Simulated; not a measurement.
# Single-point calculation, with input and output: In

The run: single-point calculation of In (1 atom in the cell). Method and program: DFT, LDA, PAW with the program's default frozen-core files, scalar-relativistic, no spin polarisation.

Its volume is 0.51 times that of the source entry. It belongs to a series of runs on one base structure; here: volume scaled by 0.507, to set the pressure.

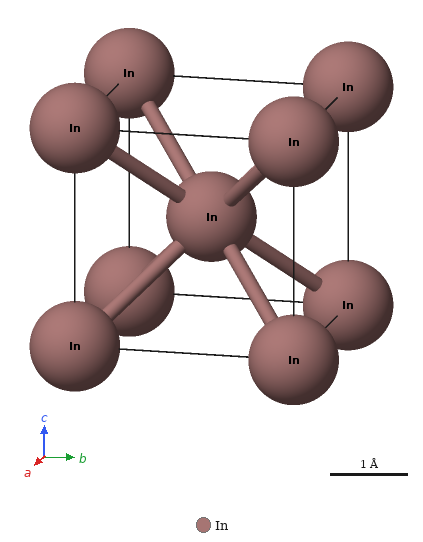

Fig. 1: The structure (ball-and-stick view of the cell 2 times as large as that of the calculation, set on its symmetry axes, seen slightly off an axis). An atom can appear more than once, as a periodic image. Near neighbours in the periodic cell (some may lie outside the picture): In has 8 In at 2.54 Å.

## The input
```yaml
crystal:
  lattice:
    - [-1.4658490369, 1.4658490369, 1.4658490369]
    - [1.4658490369, -1.4658490369, 1.4658490369]
    - [1.4658490369, 1.4658490369, -1.4658490369]
  atoms:
    - { symbol: In, position: [0.0, 0.0, 0.0] }
kpoints:
  mp_grid: { grid: [18, 18, 18] }
scf:
  occupations: { method: fermi_dirac, width: 0.05 }
hamiltonian:
  xc: lda
  pseudopotentials: { kind: paw }
output:
  forces: true
  stress: true
  eigenvalues: true
```

Machine: 1 thread of Intel Xeon (Granite Rapids), 32 GiB of memory available, shared host.

Launch command:
```bash
dft run input.yaml --threads 1 --pin off --max-ram 3584MiB --backend cpu --events-out ev --progress --plain --runs-dir out
```

## What the program printed
```
Engine: dft, x86_64-unknown-linux-gnu
Pseudopotentials: kind: paw
Pseudopotential: In, paw, valence charge 13, recommended cutoff 420 eV (normal), In.paw
Functional definition: SPW92
  exchange = slater_x
  correlation = pw_c
Crystal: 1 atoms, lattice volume = 12.599 Å³
Basis set: ecut = 420 eV, 225 PW (Γ)
Bands: 11, of which v1, the nominal top of the filled ones, is band 7 counted from 1 (6 counted from 0)
Symmetry: 48 space group operations
Space group: Im-3m (ITA 229), of the structure as read, at distance tolerance 2.3e-5 Å
k-points: 195 of 5832
Non-local potential: In, projectors of the file, l = 0: 2, l = 1: 2, l = 2: 2, l = 3: 2
PAW form: soft (Blöchl's): semilocal exchange-correlation on the pseudo side does not see the compensation charge
PAW frozen core: In, regenerated for the run's functional, and the local potential with it (the file was generated under x = pbe(κ = 0.804, μ = 0.2195149727645171), c = pbe(β = 0.06672455060314922))
PAW one-centre angular grid: In, 590 points (default); XC on 64 Gauss nodes
Initial density: superposition of atomic densities (neutral atoms: chi_scale 0, normalization atom), corrected by the library's trained network
Initial wavefunctions: pseudopotential atomic-orbital guess
Functional: x = slater, c = lda
SCF iter   1: F=—  HF=-5453.494813 eV  |F-HF|=—  |Δ(HF+E_count)|=         —  Δρ=1.51e-2  dr2=1.13e-2  ethr=1.77e-3  ⟨swp⟩=6.2  Hψ=14945  notcnv=0
preconditioner: auto → none  [metal: Δε(μ)=0.040 eV  Ē_g=25.876 eV  σ=0.050 eV  W_gap=0.20  n_scr=0 (ndim 8)  ℏωp=37.7 eV  f_vac=0.000  D(μ)=0.28/eV (n_scr^D=0)]
SCF iter   2: F=—  HF=-5453.492821 eV  |F-HF|=—  |Δ(HF+E_count)|=   1.99e-3  Δρ=8.07e-3  dr2=3.09e-3  ethr=8.68e-5  ⟨swp⟩=1.6  Hψ=3876  notcnv=0  defer=5
SCF iter   3: F=—  HF=-5453.492575 eV  |F-HF|=—  |Δ(HF+E_count)|=   2.46e-4  Δρ=2.27e-3  dr2=4.28e-4  ethr=2.38e-5  ⟨swp⟩=2.4  Hψ=3389  notcnv=0  defer=5
SCF iter   4: F=—  HF=-5453.492372 eV  |F-HF|=—  |Δ(HF+E_count)|=   2.04e-4  Δρ=4.86e-4  dr2=1.84e-5  ethr=3.29e-6  ⟨swp⟩=2.5  Hψ=3396  notcnv=0  defer=4
SCF iter   5: F=—  HF=-5453.492361 eV  |F-HF|=—  |Δ(HF+E_count)|=   1.09e-5  Δρ=1.74e-5  dr2=1.64e-8  ethr=1.41e-7  ⟨swp⟩=2.1  Hψ=3241  notcnv=0  defer=4
SCF iter   6: F=-5453.492361 eV  HF=-5453.492361 eV  |F-HF|=9.50e-10  |Δ(HF+E_count)|=   1.09e-8  Δρ=3.51e-6  dr2=1.03e-9  ethr=1.26e-10  ⟨swp⟩=4.9  Hψ=10824  notcnv=0
SCF 1 converged in 6 iterations: F = -5453.492361 eV  dr2 = 1.03e-9
  greatest PAW one-centre occupation: 0.984 electrons in one spin orbital (limit 2), on the In atom at site 0 (counted from 0), in its partial waves of l = 2
```

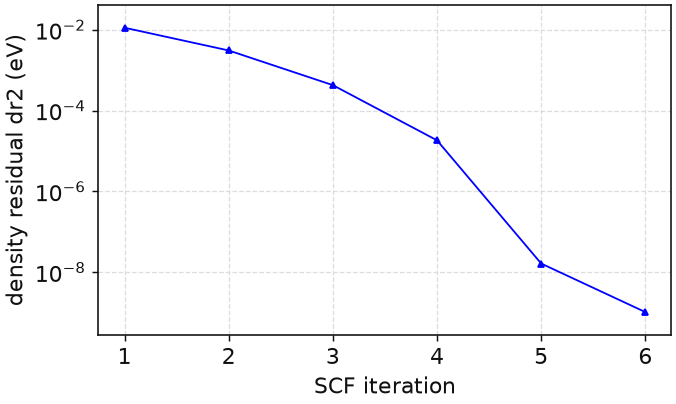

Fig. 2: Convergence of the self-consistent field: density residual dr2 against the SCF iteration. The residual falls at every step.

```
SCF converged after 6 iterations
Free energy (F): -5453.492361 eV
Harris-Foulkes:  -5453.492361 eV  (|F-HF|=9.50e-10)
Internal energy: -5453.490048 eV  (E = F + TS)
E sigma→0 (E₀):  -5453.491204 eV
Entropy (-TS):   -0.002313 eV (-2.313 meV/atom)
Fermi energy:    25.660408 eV
--- Per-component energies (eV) ---
  E_band       = 142.466462
  E_kinetic    = 260.228060
  E_local      = -601.122807  (includes V_loc(G=0)·N_el)
  E_nonlocal   = 371.666024
  E_hartree    = 261.464730
  E_xc         = -222.409552
  E_vxc        = -112.030408  (∫ρ·V_xc dr)
  E_paw        = -4013.176004  (= ΣΔE_a)
  E_vpaw       = -299.204956  (= ΣTr[D̂ρ^β])
  E_aug_tail   = 0.000025  (compensation charges beyond the density's cutoff)
  E_ewald      = -1510.425061
  E_core_change = 0.284536  (= ΣΔE_core)
  E_smearing   = -0.002313  (= −TS)
  E_closure    = 0.000000  (closes the sum)
  Σ components = -5453.492361   (vs F -5453.492361, Δ=0.00e0)
--- Forces (eV/Å), atoms counted from 1 ---
  atom   1  In     0.00000000     0.00000000     0.00000000
  max |Σ_I F_I| component: 1.15e-30 eV/Å
--- Stress (GPa, compression-positive) ---
      188.688247      -0.000000      -0.000000
        0.000000     188.688247       0.000000
        0.000000      -0.000000     188.688247
  P = ⅓ Tr σ = 188.6882 GPa (1886.882 kbar)
--- Band table (eV; the first three rows and the last of 195) ---
  k-point 0: bands = ["7.8774", "7.8774", "7.8774", "8.2331", "9.3335", "9.3335", "38.9111", "38.9111", "38.9111", "47.0205", "47.0205"]
  k-point 1: bands = ["7.8535", "7.8804", "7.9418", "8.3645", "9.3079", "9.3347", "38.6096", "38.8816", "38.9819", "45.2066", "45.4383"]
  k-point 2: bands = ["7.7851", "7.8551", "8.1299", "8.7707", "9.2582", "9.3385", "37.5690", "38.6664", "39.1904", "43.7891", "43.9843"]
  k-point 194: bands = ["6.6860", "6.6860", "10.0978", "10.0978", "10.0978", "25.9620", "25.9620", "25.9620", "33.0037", "33.0037", "33.6890"]
```

## Key numbers

```json
{"quantity": "outcome", "value": "converged"}
{"quantity": "space group (tolerance 0.01 Å)", "value": "Im-3m (229)"}
{"quantity": "electrons treated", "value": "13"}
{"quantity": "free energy", "value": "−5453.4924 eV"}
{"quantity": "Fermi energy", "value": "25.660 eV"}
{"quantity": "pressure", "value": "188.69 GPa"}
{"quantity": "largest force (length of the vector)", "value": "under 0.001 eV/Å"}
{"quantity": "wall time", "value": "1.1 s"}
{"quantity": "peak memory", "value": "0.34 GiB"}
```

## Notes

The cell is under a pressure of 189 GPa at this level, so it is not at its equilibrium volume.
